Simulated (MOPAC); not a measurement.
# C4H6O (SMILES C1=CCOC1): PM6-D3

Aim: the vertical ionisation energy of C4H6O at PM6-D3, from 2 runs. 

The calculation is run with MOPAC 23.2.5.

8 further runs of the same task are left out: 8 set aside as unsound or not needed.

### Step 1. The molecule

C4H6O has 11 atoms, charge 0, and is taken as a singlet. As SMILES, `C1=CCOC1`. Geometry: optimised at PM6-D3. This is one conformer, not always the lowest.

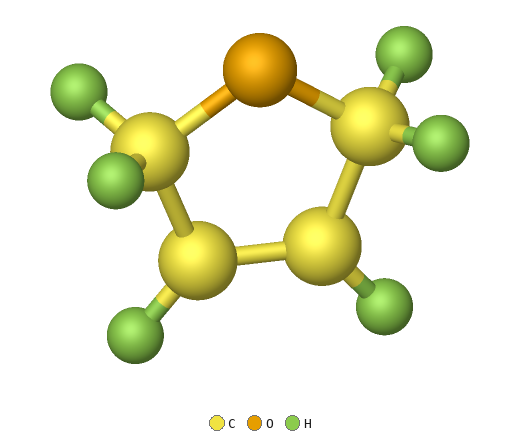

Viewed from a chosen angle; carbon yellow, oxygen amber, hydrogen green.

### Step 2. Vibrational wavenumbers at PM6-D3

File input.mop:

```
PM6-D3 THERMO(298,398,100) FORCE SINGLET AUX(PRECISION=9) THREADS=1
PM6-D3 frequencies

C -0.708893 1 0.825875 1 -0.314762 1
C -0.796388 1 0.095028 1 0.802663 1
C 0.335515 1 -0.898265 1 0.860698 1
O 1.117585 1 -0.680126 1 -0.355460 1
C 0.490275 1 0.396695 1 -1.120380 1
H -1.355772 1 1.614771 1 -0.655828 1
H -1.531421 1 0.148416 1 1.586264 1
H 0.006603 1 -1.949818 1 0.824983 1
H 1.029704 1 -0.732870 1 1.701003 1
H 1.258425 1 1.180284 1 -1.226351 1
H 0.234808 1 -0.037077 1 -2.101082 1
```

The run is started by

```console
mopac input.mop
```

input.out:

```text
MOPAC v23.2.5
PM6-D3 CALCULATION RESULTS
[...]
           Empirical Formula: C4 H6 O  =    11 atoms
      MOLECULAR POINT GROUP   :   Cs
[...]
 DIPOLE           X         Y         Z       TOTAL
 POINT-CHG.     0.000    -2.051    -0.002     2.051
 HYBRID        -0.000     0.132    -0.000     0.132
 SUM            0.000    -1.919    -0.002     1.919
          GRADIENT NORM =   0.12641
[...]
          ZERO POINT ENERGY      53.638 KCAL/MOL
[...]
 FREQUENCY           145.69         O  4 -- C  5         +15.1% (272.5%)      0.0%
[...]
 FREQUENCY           356.86         C  1 -- C  2         +23.7% (124.6%)      0.0%
[...]
 FREQUENCY          2721.80         C  3 -- H  8         +28.2% ( 52.4%)     96.5%
[...]
 FREQUENCY          2724.54         C  5 -- H 11         +28.3% ( 52.4%)     96.4%
[...]
 FREQUENCY          2771.05         C  1 -- H  6         +48.8% ( 70.8%)     99.9%
[...]
 FREQUENCY          2784.06         C  2 -- H  7         +48.1% ( 70.5%)    100.0%
[...]
   TEMP. (K)   PARTITION FUNCTION   H.O.F.    ENTHALPY  HEAT CAPACITY ENTROPY
                                   KCAL/MOL   CAL/MOLE    CAL/K/MOL  CAL/K/MOL
 298.00  VIB.     0.2872D+01                  1072.0885    10.0938     5.6942
         ROT.     0.5478D+05                   888.2803     2.9808    24.6632
         INT.     0.1573D+06                  1960.3688    13.0746    30.3574
         TRA.     0.5673D+27                  1480.4672     4.9680    38.6564
         TOT.                      -25.030    3440.8360    18.0426    69.0139
 298.00  VIB.     0.2872D+01                  1072.0885    10.0938     5.6942
         ROT.     0.5478D+05                   888.2803     2.9808    24.6632
[...]
           FORCE CONSTANT IN CARTESIAN COORDINATES (Millidynes/A)
    ATOM   CHEMICAL       X               Y               Z
   NUMBER   SYMBOL  FORCE CONSTANT  FORCE CONSTANT  FORCE CONSTANT
      1       C       13.373554        8.065199        2.267694
      2       C       13.371908        8.066983        2.267959
      3       C        7.254411        6.916820        6.068077
      4       O        6.621120        5.576178        0.802933
      5       C        7.253547        6.916355        6.067925
      6       H        2.150533        2.865027        0.358411
      7       H        2.150163        2.865768        0.358533
      8       H        1.654572        0.891961        2.846842
      9       H        1.653188        0.892019        2.848168
     10       H        1.655667        0.892154        2.846843
[...]
 * JOB ENDED NORMALLY *
[...]
```

Run time: 0.2 s. Hardware: 1 thread of Arm Neoverse N1, shared host.

### Step 3. The doublet cation: the energy at PM6-D3

File job.mop:

```
PM6-D3 1SCF CHARGE=1 DOUBLET DISP AUX(PRECISION=9) THREADS=1
C4H6O

C     -0.708893 1     0.825875 1    -0.314762 1
C     -0.796388 1     0.095028 1     0.802663 1
C      0.335515 1    -0.898265 1     0.860698 1
O      1.117585 1    -0.680126 1    -0.355460 1
C      0.490275 1     0.396695 1    -1.120380 1
H     -1.355772 1     1.614771 1    -0.655828 1
H     -1.531421 1     0.148416 1     1.586264 1
H      0.006603 1    -1.949818 1     0.824983 1
H      1.029704 1    -0.732870 1     1.701003 1
H      1.258425 1     1.180284 1    -1.226351 1
H      0.234808 1    -0.037077 1    -2.101082 1
```

The run is started by

```console
mopac job.mop
```

job.out, shortened:

```text
MOPAC v23.2.5
PM6-D3 CALCULATION RESULTS
[...]
           Empirical Formula: C4 H6 O  =    11 atoms
      MOLECULAR POINT GROUP   :   Cs
[...]
     SCF FIELD WAS ACHIEVED
[...]
                              SUM =        183.15750 KCAL/MOL = FINAL HEAT OF FORMATION
          TOTAL ENERGY            =       -853.18246 EV
          ELECTRONIC ENERGY       =      -3050.61205 EV
          CORE-CORE REPULSION     =       2197.42959 EV
          COSMO AREA              =        106.69 SQUARE ANGSTROMS
          COSMO VOLUME            =         92.38 CUBIC ANGSTROMS
          IONIZATION POTENTIAL    =         15.825415 EV
          ALPHA SOMO LUMO (EV)    =        -15.825 -5.435
          BETA  SOMO LUMO (EV)    =        -15.939 -8.609
          NO. OF ALPHA ELECTRONS  =         14
          NO. OF BETA  ELECTRONS  =         13
          MOLECULAR WEIGHT        =         70.0908         POINT GROUP:  Cs
[...]
                             CARTESIAN COORDINATES
   1    C       -0.708893000     0.825875000    -0.314762000
[...]
              NET ATOMIC CHARGES AND DIPOLE CONTRIBUTIONS
  ATOM NO.   TYPE          CHARGE      No. of ELECS.   s-Pop       p-Pop
    1          C          -0.124347        4.1243     1.13063     2.99372
    2          C          -0.124398        4.1244     1.13062     2.99378
    3          C          -0.142965        4.1430     1.14125     3.00172
    4          O           0.115067        5.8849     1.89809     3.98684
    5          C          -0.143014        4.1430     1.14123     3.00179
    6          H           0.217542        0.7825     0.78246
    7          H           0.217541        0.7825     0.78246
    8          H           0.246134        0.7539     0.75387
    9          H           0.246149        0.7539     0.75385
   10          H           0.246139        0.7539     0.75386
   11          H           0.246151        0.7538     0.75385
 DIPOLE           X         Y         Z       TOTAL
 POINT-CHG.     0.282    -0.174    -0.092     0.344
 HYBRID         0.422    -0.257    -0.135     0.512
 SUM            0.704    -0.432    -0.227     0.856
[...]
                    (S**2)  =    0.766886
[...]
 * JOB ENDED NORMALLY *
[...]
```

Wall time 0.06 s (1 thread of Arm Neoverse N1, shared host).

### Step 4. Results

Level: PM6-D3.

| quantity | value |
| --- | --- |
| run 2, PM6-D3: heat of formation | -25.0 kcal/mol |
| run 2, PM6-D3: lowest harmonic wavenumber | 146 cm⁻¹ |
| run 2, PM6-D3: highest harmonic wavenumber | 2784 cm⁻¹ |
| run 2, PM6-D3: zero-point energy | 224.4 kJ/mol |
| doublet cation: total energy | -31.35388 Eh |
| doublet cation: HOMO energy (over α and β) | -15.82 eV |
| doublet cation: LUMO energy (over α and β) | -8.61 eV |
| doublet cation: dispersion energy | -6.87 kJ/mol |
| doublet cation: heat of formation | 183.2 kcal/mol |
| doublet cation: ⟨S²⟩ | 0.767 |
| vertical ionisation energy (to the doublet cation) | 9.028 eV |

**Reading.** The program (run 2, PM6-D3) took a symmetry number of 1 where this shape has 2, so the entropy in its output is too high by R ln(2/1) = 1.38 cal/(mol K). The vertical ionisation energy comes to 9.03 eV (208 kcal/mol). All 27 modes (run 2, PM6-D3) are real, so the shape is a minimum at this level.
